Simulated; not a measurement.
**The 1T-ZrS2 bilayer (AA) between two gates**

Wanted: Fermi level and gate voltage of the 1T-ZrS2 bilayer (AA) as it is charged.

Method: plane-wave DFT, PBE-D3(BJ), built-in PAW.

## Step 1: Starting point

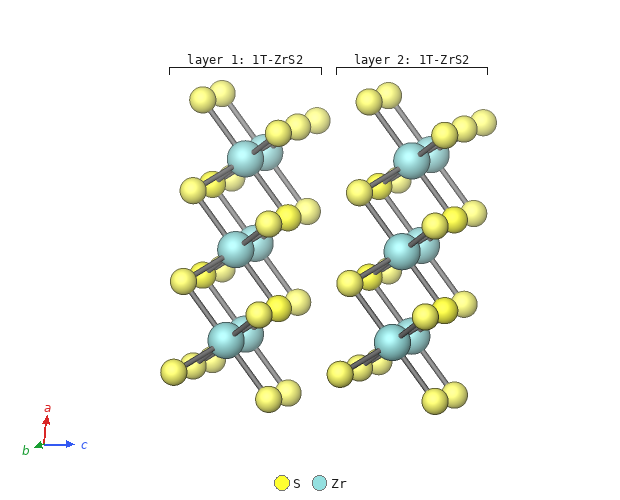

The starting structure, seen from the side, with the c axis across the page (sulfur yellow, zirconium light teal). 2×1×1 cells are drawn. Some periodic images of atoms are drawn too.

The cell holds 6 atoms: 4 S and 2 Zr. Cell: a = 3.680 Å, b = 3.680 Å, c = 49.602 Å, α = 90.0°, β = 90.0°, γ = 120.0°. Regions: layer 1: 1T-ZrS2, 3 atoms (2 S and 1 Zr); layer 2: 1T-ZrS2, 3 atoms (2 S and 1 Zr). Vacuum lies along c.

## Step 2: Relaxation

The starting cell is a guess, so the in-plane lattice and the atoms are relaxed first, with the slab cut off from its images along the normal.

Input file input.yaml:

```yaml
crystal:
  lattice:
    - [3.68, 0.0, 0.0]
    - [-1.84, 3.1869734859, 0.0]
    - [0.0, 0.0, 49.6016082617]
  atoms:
    - { symbol: S, position: [0.6666666667, 0.3333333333, 0.4062368279] }
    - { symbol: Zr, position: [0.0, 0.0, 0.4379979365] }
    - { symbol: S, position: [0.3333333333, 0.6666666667, 0.4697590451] }
    - { symbol: S, position: [0.6666666667, 0.3333333333, 0.5302409549] }
    - { symbol: Zr, position: [0.0, 0.0, 0.5620020635] }
    - { symbol: S, position: [0.3333333333, 0.6666666667, 0.5937631721] }
  periodic: [true, true, false]
kpoints:
  mp_grid: { grid: [12, 12, 1] }
hamiltonian:
  xc: pbe
  dispersion: d3bj
scf:
  occupations: { method: fermi_dirac, width: 0.05 }
  convergence: { dr2_threshold: 1.0e-09 }
relax:
  f_tol: 0.004
  max_steps: 90
  cell: {}
output:
  write_potential: true
  write_density: true
  volumetric_format: npy
```

Launch:

```console
$ dft run input.yaml --threads 4 --pin off --max-ram 16384MiB --backend cpu --events-out ev --progress --plain --runs-dir out
```

Numbers of over 12 decimals in the logs are rounded to 6 here.

Log:

```text
Warning: relax.cell: scf.convergence.dr2_threshold = 1e-9 eV is looser than the 1.61051307907e-10 eV advised for a relaxation that steers and ends on the stress (1e-10 eV for each atom of the cell: 6, times the square of relax.cell.stress_2d_tol = 0.05 N/m over 19.3 Å (the atoms' height at the walk's start and 5 Å past either face), 2.590e-2 GPa, over a crystal's default 0.05). What an SCF threshold leaves in a stress goes as its square root, and in the free energy as the threshold itself, and one threshold admits the most on a small cell: [figures from the program's tests cut] Set scf.convergence.dr2_threshold to 1.61051307907e-10 eV or tighter. [rest of the remark cut]
Engine: dft, aarch64-unknown-linux-gnu
Pseudopotentials: kind: paw
Pseudopotential: S, paw, valence charge 6, recommended cutoff 420 eV (normal), S.paw
Pseudopotential: Zr, paw, valence charge 12, recommended cutoff 420 eV (normal), Zr.paw
Functional definition: PBE
  parameter kappa = 0.804
  parameter beta = 0.066725
  exchange = pbe_x(kappa = kappa, mu = beta*pi^2/3)
  correlation = pbe_c(beta = beta)
Crystal: 6 atoms, lattice volume = 581.731 Å³
Basis set: ecut = 420 eV, 11349 PW (Γ), exchange–correlation on 50×50×720 points (8 copies of the dense FFT grid, shifted against one another)
Bands: 30, of which v1, the nominal top of the filled ones, is band 24 counted from 1 (23 counted from 0)
Symmetry: 12 space group operations
Space group: P-3m1 (ITA 164), of the structure as read, at distance tolerance 8.3e-5 Å
k-points: 19 of 144
Non-local potential: S, projectors of the file, l = 0: 2, l = 1: 2, l = 2: 2
Non-local potential: Zr, projectors of the file, l = 0: 3, l = 1: 2, l = 2: 2, l = 3: 2
PAW form: soft (Blöchl's): semilocal exchange-correlation on the pseudo side does not see the compensation charge
PAW one-centre angular grid: S, 110 points (default); XC on 64 Gauss nodes
PAW one-centre angular grid: Zr, 590 points (default); XC on 64 Gauss nodes
Initial density: superposition of atomic densities (neutral atoms: chi_scale 0, normalization atom), corrected by the library's trained network
Initial wavefunctions: pseudopotential atomic-orbital guess
Functional: x = pbe(κ = 0.804, μ = 0.219515), c = pbe(β = 0.066725)
SCF iter   1: F=—  HF=-11986.627557 eV  |F-HF|=—  |Δ(HF+E_count)|=         —  Δρ=6.81e-4  dr2=1.58e-2  ethr=1.77e-3  ⟨swp⟩=10.5  Hψ=3588  notcnv=0
preconditioner: auto → Resta (q_TF=auto, 1.800 Å⁻¹)  ε∞=2.6  [insulator: Δε(μ)=0.740 eV  Ē_g=6.880 eV  σ=0.050 eV  W_gap=1.00  n_scr=28 (ndim 8)  ℏωp=8.7 eV  f_vac=0.738  D(μ)=0.00/eV (n_scr^D=0)  ε∞_Penn≈2.6  vacuum switching on, ρ_ref=3.4e-3 e/Å³]
SCF iter   2: F=—  HF=-11986.628005 eV  |F-HF|=—  |Δ(HF+E_count)|=   4.48e-4  Δρ=6.56e-4  dr2=1.68e-2  ethr=3.30e-5  ⟨swp⟩=3.4  Hψ=1379  notcnv=0  defer=9
SCF iter   3: F=—  HF=-11986.626600 eV  |F-HF|=—  |Δ(HF+E_count)|=   1.40e-3  Δρ=2.11e-4  dr2=6.32e-4  ethr=3.30e-5  ⟨swp⟩=2.0  Hψ=710  notcnv=0  defer=9
SCF iter   4: F=—  HF=-11986.627331 eV  |F-HF|=—  |Δ(HF+E_count)|=   7.32e-4  Δρ=8.09e-5  dr2=1.04e-4  ethr=1.32e-6  ⟨swp⟩=3.2  Hψ=1176  notcnv=0  defer=9
SCF iter   5: F=—  HF=-11986.627422 eV  |F-HF|=—  |Δ(HF+E_count)|=   9.05e-5  Δρ=4.93e-5  dr2=4.43e-5  ethr=2.16e-7  ⟨swp⟩=2.9  Hψ=1101  notcnv=0  defer=9
SCF iter   6: F=—  HF=-11986.627483 eV  |F-HF|=—  |Δ(HF+E_count)|=   6.10e-5  Δρ=1.35e-5  dr2=3.09e-6  ethr=9.22e-8  ⟨swp⟩=2.5  Hψ=867  notcnv=0  defer=9
SCF iter   7: F=—  HF=-11986.627542 eV  |F-HF|=—  |Δ(HF+E_count)|=   5.89e-5  Δρ=5.03e-6  dr2=1.81e-7  ethr=6.44e-9  ⟨swp⟩=3.0  Hψ=1108  notcnv=0  defer=9
SCF iter   8: F=—  HF=-11986.627543 eV  |F-HF|=—  |Δ(HF+E_count)|=   8.52e-7  Δρ=9.91e-7  dr2=7.56e-9  ethr=3.78e-10  ⟨swp⟩=3.2  Hψ=1153  notcnv=0  defer=9
SCF iter   9: F=-11986.627543 eV  HF=-11986.627543 eV  |F-HF|=1.60e-9  |Δ(HF+E_count)|=   2.33e-8  Δρ=2.72e-7  dr2=4.85e-10  ethr=2.08e-12  ⟨swp⟩=12.4  Hψ=4958  notcnv=0
SCF 1 converged in 9 iterations: F = -11986.627543 eV  dr2 = 4.85e-10
  greatest PAW one-centre occupation: 0.995 electrons in one spin orbital (limit 2), on the Zr atom at site 4 (counted from 0), in its partial waves of l = 0
relax step   1: F+E_penalty+E_count = -11986.62754259 eV  Δ(F+E_penalty+E_count) = +0.000e0 eV  max|allowed force component| = 1.362e0 eV/Å  Δτ_max = 0.0000 Å  P = -7.550 N/m  Ω = 581.731 Å³  fix = [c, alpha, beta]  reactions: c +0.000 N/m  (9 SCF iters, accepted)
Crystal: 6 atoms, lattice volume = 573.076 Å³
Basis set: ecut = 420 eV, 11013 PW (Γ), exchange–correlation on 50×50×720 points (8 copies of the dense FFT grid, shifted against one another)
Initial density: handed on by an earlier stage of this run
Initial wavefunctions: those handed on with the density
iter 1 solved again at ethr=1.23e-3 eV; its pass at ethr=3.10e-3 eV (dr2=5.92e-1 eV) is discarded
SCF iter   1: F=—  HF=-11987.030370 eV  |F-HF|=—  |Δ(HF+E_count)|=         —  Δρ=5.41e-3  dr2=6.68e-1  ethr=1.23e-3  ⟨swp⟩=2.0  Hψ=4221  notcnv=0
preconditioner: auto → Resta (q_TF=auto, 1.805 Å⁻¹)  ε∞=2.5  [insulator: Δε(μ)=1.162 eV  Ē_g=7.183 eV  σ=0.050 eV  W_gap=1.00  n_scr=28 (ndim 8)  ℏωp=8.8 eV  f_vac=0.745  D(μ)=0.00/eV (n_scr^D=0)  ε∞_Penn≈2.5  vacuum switching on, ρ_ref=3.7e-3 e/Å³]
SCF iter   2: F=—  HF=-11986.904998 eV  |F-HF|=—  |Δ(HF+E_count)|=   1.25e-1  Δρ=2.76e-3  dr2=8.69e-2  ethr=1.23e-3  ⟨swp⟩=3.1  Hψ=1057  notcnv=0
SCF iter   3: F=—  HF=-11986.885346 eV  |F-HF|=—  |Δ(HF+E_count)|=   1.97e-2  Δρ=9.97e-4  dr2=7.48e-3  ethr=1.81e-4  ⟨swp⟩=3.0  Hψ=1227  notcnv=0
SCF iter   4: F=—  HF=-11986.884438 eV  |F-HF|=—  |Δ(HF+E_count)|=   9.08e-4  Δρ=3.89e-4  dr2=2.96e-3  ethr=1.56e-5  ⟨swp⟩=3.2  Hψ=1238  notcnv=0
SCF iter   5: F=—  HF=-11986.884205 eV  |F-HF|=—  |Δ(HF+E_count)|=   2.33e-4  Δρ=2.02e-4  dr2=5.42e-4  ethr=6.17e-6  ⟨swp⟩=2.8  Hψ=871  notcnv=0
SCF iter   6: F=—  HF=-11986.884195 eV  |F-HF|=—  |Δ(HF+E_count)|=   9.50e-6  Δρ=6.98e-5  dr2=4.43e-5  ethr=1.13e-6  ⟨swp⟩=2.7  Hψ=885  notcnv=0
SCF iter   7: F=—  HF=-11986.884206 eV  |F-HF|=—  |Δ(HF+E_count)|=   1.05e-5  Δρ=1.80e-5  dr2=3.36e-6  ethr=9.23e-8  ⟨swp⟩=3.1  Hψ=1135  notcnv=0
SCF iter   8: F=—  HF=-11986.884265 eV  |F-HF|=—  |Δ(HF+E_count)|=   5.97e-5  Δρ=3.07e-6  dr2=7.39e-8  ethr=7.01e-9  ⟨swp⟩=3.2  Hψ=1145  notcnv=0
SCF iter   9: F=—  HF=-11986.884265 eV  |F-HF|=—  |Δ(HF+E_count)|=   6.13e-8  Δρ=6.42e-7  dr2=9.33e-9  ethr=1.54e-10  ⟨swp⟩=3.3  Hψ=1256  notcnv=0
SCF iter  10: F=-11986.884265 eV  HF=-11986.884265 eV  |F-HF|=2.91e-11  |Δ(HF+E_count)|=  6.46e-10  Δρ=1.22e-7  dr2=1.43e-10  ethr=2.08e-12  ⟨swp⟩=9.7  Hψ=5008  notcnv=0
[...]
SCF iter   4: F=—  HF=-11987.021793 eV  |F-HF|=—  |Δ(HF+E_count)|=   5.34e-4  Δρ=8.60e-4  dr2=7.99e-3  ethr=6.20e-5  ⟨swp⟩=2.7  Hψ=1020  notcnv=0
SCF iter   5: F=—  HF=-11987.021010 eV  |F-HF|=—  |Δ(HF+E_count)|=   7.84e-4  Δρ=2.35e-4  dr2=2.06e-4  ethr=1.66e-5  ⟨swp⟩=2.9  Hψ=1003  notcnv=0
SCF iter   6: F=—  HF=-11987.021094 eV  |F-HF|=—  |Δ(HF+E_count)|=   8.47e-5  Δρ=5.35e-5  dr2=8.28e-6  ethr=4.28e-7  ⟨swp⟩=3.2  Hψ=1242  notcnv=0
SCF iter   7: F=—  HF=-11987.021197 eV  |F-HF|=—  |Δ(HF+E_count)|=   1.03e-4  Δρ=1.06e-5  dr2=4.72e-7  ethr=1.72e-8  ⟨swp⟩=3.3  Hψ=1307  notcnv=0
SCF iter   8: F=—  HF=-11987.021252 eV  |F-HF|=—  |Δ(HF+E_count)|=   5.54e-5  Δρ=2.23e-6  dr2=2.31e-8  ethr=9.83e-10  ⟨swp⟩=3.2  Hψ=1190  notcnv=0
SCF iter   9: F=—  HF=-11987.021253 eV  |F-HF|=—  |Δ(HF+E_count)|=   3.09e-8  Δρ=4.54e-7  dr2=2.13e-9  ethr=4.82e-11  ⟨swp⟩=3.3  Hψ=1249  notcnv=0
SCF iter  10: F=-11987.021253 eV  HF=-11987.021253 eV  |F-HF|=2.91e-11  |Δ(HF+E_count)|=   2.36e-9  Δρ=1.19e-7  dr2=1.42e-10  ethr=2.08e-12  ⟨swp⟩=11.4  Hψ=4497  notcnv=0
SCF 3 converged in 10 iterations: F = -11987.021253 eV  dr2 = 1.42e-10
relax step   3: F+E_penalty+E_count = -11987.02125253 eV  Δ(F+E_penalty+E_count) = -1.370e-1 eV  max|allowed force component| = 6.885e-2 eV/Å  Δτ_max = 0.1935 Å  P = -0.815 N/m  Ω = 572.643 Å³  energy of the carried Pulay correction = +1.823e-4 eV  fix = [c, alpha, beta]  reactions: c -0.000 N/m  (10 SCF iters, accepted)
[...]
relax step   4: F+E_penalty+E_count = -11987.00753676 eV  Δ(F+E_penalty+E_count) = +1.372e-2 eV  max|allowed force component| = 1.535e-1 eV/Å  Δτ_max = 0.1950 Å  P = +0.023 N/m  Ω = 569.371 Å³  energy of the carried Pulay correction = +2.486e-4 eV  fix = [c, alpha, beta]  (10 SCF iters, rejected (line search))
[...]
relax step   5: F+E_penalty+E_count = -11987.02774647 eV  Δ(F+E_penalty+E_count) = -6.494e-3 eV  max|allowed force component| = 2.077e-2 eV/Å  Δτ_max = 0.0527 Å  P = -0.038 N/m  Ω = 569.994 Å³  energy of the carried Pulay correction = +2.360e-4 eV  fix = [c, alpha, beta]  reactions: c -0.000 N/m  (10 SCF iters, accepted)
[...]
relax step   6: F+E_penalty+E_count = -11987.02851019 eV  Δ(F+E_penalty+E_count) = -7.637e-4 eV  max|allowed force component| = 3.018e-3 eV/Å  Δτ_max = 0.0242 Å  P = +0.026 N/m  Ω = 569.420 Å³  energy of the carried Pulay correction = +2.477e-4 eV  fix = [c, alpha, beta]  reactions: c +0.000 N/m  (9 SCF iters, accepted)
Initial wavefunctions: pseudopotential atomic-orbital guess (no wavefunctions were taken with the density)
iter 1 solved again at ethr=6.08e-8 eV; its pass at ethr=3.10e-3 eV (dr2=2.92e-5 eV) is discarded
SCF iter   1: F=—  HF=-11987.028229 eV  |F-HF|=—  |Δ(HF+E_count)|=         —  Δρ=9.26e-6  dr2=5.98e-8  ethr=6.08e-8  ⟨swp⟩=6.6  Hψ=6642  notcnv=0
preconditioner: auto → Resta (q_TF=auto, 1.807 Å⁻¹)  ε∞=2.5  [insulator: Δε(μ)=1.010 eV  Ē_g=7.250 eV  σ=0.050 eV  W_gap=1.00  n_scr=28 (ndim 8)  ℏωp=8.8 eV  f_vac=0.750  D(μ)=0.00/eV (n_scr^D=0)  ε∞_Penn≈2.5  vacuum switching on, ρ_ref=3.8e-3 e/Å³]
SCF iter   2: F=—  HF=-11987.028233 eV  |F-HF|=—  |Δ(HF+E_count)|=   4.29e-6  Δρ=4.69e-6  dr2=1.71e-8  ethr=1.25e-10  ⟨swp⟩=3.8  Hψ=1694  notcnv=0
SCF iter   3: F=—  HF=-11987.028233 eV  |F-HF|=—  |Δ(HF+E_count)|=   4.55e-8  Δρ=1.39e-6  dr2=2.21e-8  ethr=3.57e-11  ⟨swp⟩=2.5  Hψ=1102  notcnv=0
SCF iter   4: F=—  HF=-11987.028233 eV  |F-HF|=—  |Δ(HF+E_count)|=  7.99e-10  Δρ=3.47e-7  dr2=1.19e-9  ethr=3.57e-11  ⟨swp⟩=2.8  Hψ=954  notcnv=0
SCF iter   5: F=-11987.028233 eV  HF=-11987.028233 eV  |F-HF|=2.35e-10  |Δ(HF+E_count)|=  9.82e-11  Δρ=1.54e-7  dr2=2.10e-10  ethr=2.08e-12  ⟨swp⟩=15.8  Hψ=4929  notcnv=0
SCF 7 converged in 5 iterations: F = -11987.028233 eV  dr2 = 2.10e-10
relax step   7: F+E_penalty+E_count = -11987.02823335 eV  Δ(F+E_penalty+E_count) = +2.768e-4 eV  max|allowed force component| = 3.013e-3 eV/Å  Δτ_max = 0.0000 Å  P = +0.027 N/m  Ω = 569.420 Å³  fix = [c, alpha, beta]  reactions: c +0.000 N/m  stress off target by 2.70e-2 N/m on what of the cell is left free  SCF on the basis re-selected at this cell (its energy is not comparable with the rows above)  (5 SCF iters)
basis re-selected at this cell: Δ(F+E_penalty+E_count) = +2.768e-4 eV, ΔP = +0.001 N/m vs the last step (what re-selecting the basis moved, of the pressure what is left beyond the Pulay correction that the steps carried, after the strain that the cell walked since its last selection, with what the two solves' SCF thresholds leave and, on support functions, any second-order correction that the steps lacked; it is no m [...]
WARN: The output density's exchange-correlation potential varies sharply where the density is thin. Do not read a vacuum level from v_tot or v_xc, or from such a field of the output density. On a cell that repeats whose density bears no net charge and no dipole along the vacuum's axis use v_es (v_loc + v_h of the components); under efield.dipole_correction with no amplitude use v_es + v_field, which holds any externa [...]
SCF converged after 5 iterations
Free energy (F): -11987.028233 eV
Harris-Foulkes:  -11987.028233 eV  (|F-HF|=2.35e-10)
Internal energy: -11987.028231 eV  (E = F + TS)
E sigma→0 (E₀):  -11987.028232 eV
Entropy (-TS):   -0.000003 eV (-0.000 meV/atom)
Fermi energy:    -5.892292 eV
--- Per-component energies (eV) ---
  E_band       = -971.245117
  E_kinetic    = 1094.292577
  E_local      = -162745.869083  (includes V_loc(G=0)·N_el)
  E_nonlocal   = 269.272617
  E_hartree    = 80661.920372
  E_xc         = -714.041630
  E_vxc        = -734.323215  (∫ρ·V_xc dr)
  E_paw        = -8307.712260  (= ΣΔE_a)
  E_vpaw       = -178.456471  (= ΣTr[D̂ρ^β])
  E_aug_tail   = 0.000054  (compensation charges beyond the density's cutoff)
  E_ewald      = 77756.914583
  E_disp       = -1.805459  (pairwise vdW)
  E_smearing   = -0.000003  (= −TS)
  E_closure    = 0.000000  (closes the sum)
  Σ components = -11987.028233   (vs F -11987.028233, Δ=0.00e0)
--- Forces (eV/Å), atoms counted from 1 ---
  atom   1  S     -0.00000000     0.00000000     0.00104023
  atom   2  Zr     0.00000000    -0.00000000     0.00301328
  atom   3  S      0.00000000    -0.00000000    -0.00136058
  atom   4  S      0.00000000     0.00000000     0.00136058
  atom   5  Zr    -0.00000000     0.00000000    -0.00301328
  atom   6  S      0.00000000    -0.00000000    -0.00104023
  max |Σ_I F_I| component: 1.85e-17 eV/Å
--- 2D stress c σ (N/m, compression-positive) ---
        0.027011       0.000000      -0.000000
       -0.000000       0.027011      -0.000000
       -0.000000      -0.000000       0.000000
  P = ½ c Tr σ = 0.0270 N/m
--- Band table (eV; the first three rows and the last of 19) ---
  k-point 0: bands = [... 20 lower, -6.4759, -6.4759, -6.3792, -6.3792, -4.7357, -4.7357, -4.7110, -4.7110, ... 2 higher]
  k-point 1: bands = [... 20 lower, -6.8511, -6.6879, -6.6054, -6.5767, -4.6742, -4.6397, -4.4864, -4.4593, ... 2 higher]
  k-point 2: bands = [... 20 lower, -7.0860, -7.0635, -6.9371, -6.5668, -4.7407, -4.7180, -3.9871, -3.9820, ... 2 higher]
  k-point 18: bands = [... 20 lower, -8.1949, -8.1773, -8.1773, -7.8401, -3.9848, -3.9212, -3.3447, -3.3447, ... 2 higher]
  the weakly bound empty levels are not read free of the cell's end (no_gap_told)
--- Relaxed structure (6 steps of the walk, 5 accepted, 1 SCFs on fresh bases) ---
  F+E_penalty+E_count = -11987.02823335 eV   max|allowed force component| = 3.013e-3 eV/Å   (the final SCF, on the basis selected at the relaxed cell)
  cell:  # Å, volume = 569.4196 Å³
    - [3.640852, 0.0, 0]
    - [-1.820426, 3.153070, 0]
    - [0, 0, 49.6016082617]
  atoms:
    - { symbol: S, position: [0.666667, 0.333333, 0.412617] }
    - { symbol: Zr, position: [0, 0, 0.442089] }
    - { symbol: S, position: [0.333333, 0.666667, 0.471505] }
    - { symbol: S, position: [0.666667, 0.333333, 0.528495] }
    - { symbol: Zr, position: [0, 0, 0.557911] }
    - { symbol: S, position: [0.333333, 0.666667, 0.587383] }
```

Run time: 52 s. Hardware: 4 threads of Arm Neoverse V1, shared host; peak memory 1.1 GiB; 3.4 min of CPU time.

Step by step:

```
step  energy less that of the first step (eV)  largest force component (eV/Å)  volume (Å³)
   1                                   0.0000                          1.3619       581.73
   2                                  -0.2567                          0.8664       573.08
   3                                  -0.3937                          0.0689       572.64
   4                                  -0.3800                          0.1535       569.37
   5                                  -0.4002                          0.0208       569.99
   6                                  -0.4010                          0.0030       569.42
  7*                                  -0.4007                          0.0030       569.42
```

Relaxation steps marked * repeat the geometry before them on a plane-wave basis chosen anew for their cell, so energy and pressure can jump there. Relaxation step 4 was tried and not accepted.

The run keeps the 12 symmetry operations that it works with, so distortions that break them were not tested.

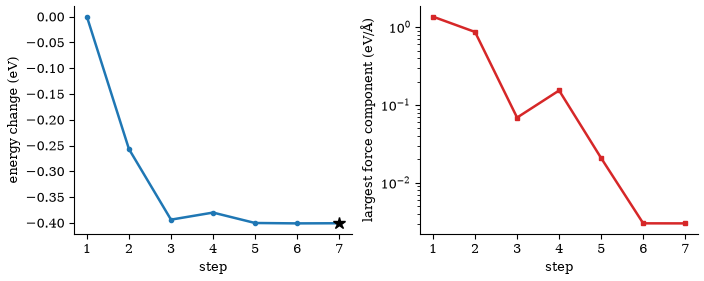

Energy and largest force along the relaxation. Stars mark steps on a basis chosen anew.

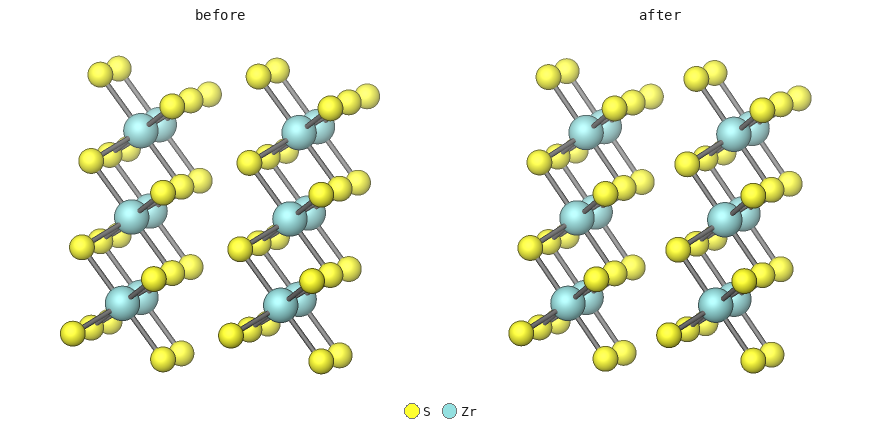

The structure before and after the relaxation, drawn at the same scale.

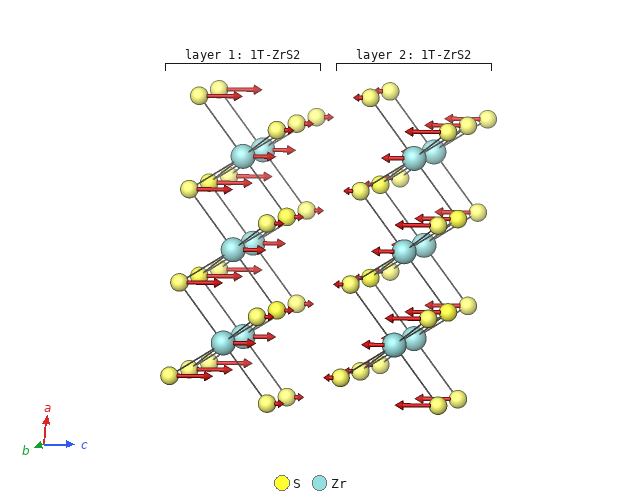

Displacements in the relaxation, exaggerated, measured against the changing cell; the longest in the cell stands for 0.32 Å. 2×1×1 cells are drawn. Some periodic images of atoms are drawn too.

```
cell as run  before  after  change
      a (Å)   3.680  3.641  -1.1 %
      b (Å)   3.680  3.641  -1.1 %
```

The atoms that moved most (Å, along periodic axes as changes of fractional coordinates times the final cell, across vacuum about the mean position):

```
atom     dx     dy      dz  length
  S1  0.000  0.000   0.316   0.316
  S6  0.000  0.000  -0.316   0.316
 Zr2  0.000  0.000   0.203   0.203
 Zr5  0.000  0.000  -0.203   0.203
  S4  0.000  0.000  -0.087   0.087
  S3  0.000  0.000   0.087   0.087
```

Final coordinates:

```xyz
6
Lattice="3.6409 0.0000 0.0000 -1.8204 3.1531 0.0000 0.0000 0.0000 49.6016" Properties=species:S:1:pos:R:3
S     1.8204    1.0510   20.4665
Zr    0.0000    0.0000   21.9283
S     0.0000    2.1020   23.3874
S     1.8204    1.0510   26.2142
Zr    0.0000    0.0000   27.6733
S     0.0000    2.1020   29.1351
```

The lattice constant a goes from 3.680 to 3.641 Å.

[end of part 1 of 4]

[Logs are printed without paths, hosts, clocks, repeated set-up lines and the standing remarks that a program may print on its own settings, such as how far it seeks lower states.]

[Hosts, paths, dates, database ids (printed as entryN), source tags and the programs' standing remarks are cut or masked in the printed files.]

[Maps of the electrostatic potential energy from the program leave out the sawtooth potential of an applied field or a dipole correction, so their vacuum need not be flat; planar profiles and work functions include it.]
